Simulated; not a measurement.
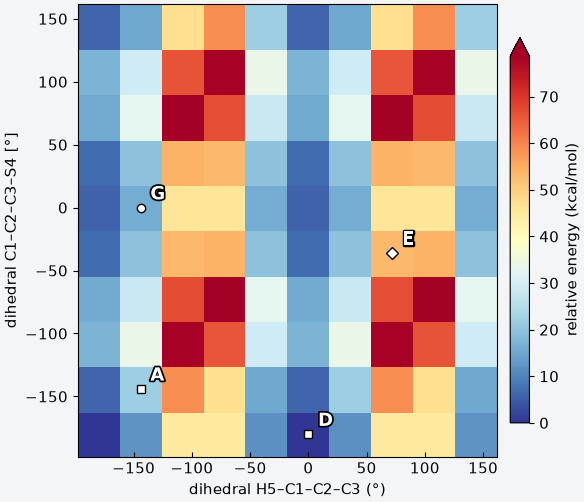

C3H5S, SMILES C=C[CH+]S, charge +1. The first coordinate is: dihedral H5–C1–C2–C3; the second: dihedral C1–C2–C3–S4. Nothing is relaxed (all other coordinates rigid). Grid: 10 × 10 points; 60 points were computed and 40 follow by symmetry. Points are written as (first, second). All energies are given in kcal/mol relative to the lowest grid point. Energies and slopes of some neighbouring points disagree (a jump in structure or state, or too coarse a mesh). The dihedral twists a double bond; near 90° a spin-restricted reference is unreliable. The calculation used RKS PBE0-D4/def2-TZVP.

Drawn: one coloured cell a grid point, one colour for all values above the top of the scale, lettered points.

> Rank the lettered points by energy, lowest first.

D (0 kcal/mol), G (16 kcal/mol), A (22 kcal/mol), E (53 kcal/mol).

Cost: the run behind this (9 atoms in its input) took 11 min of wall time on one thread of Arm Neoverse N1. The host was shared with other jobs. The program was a development build.
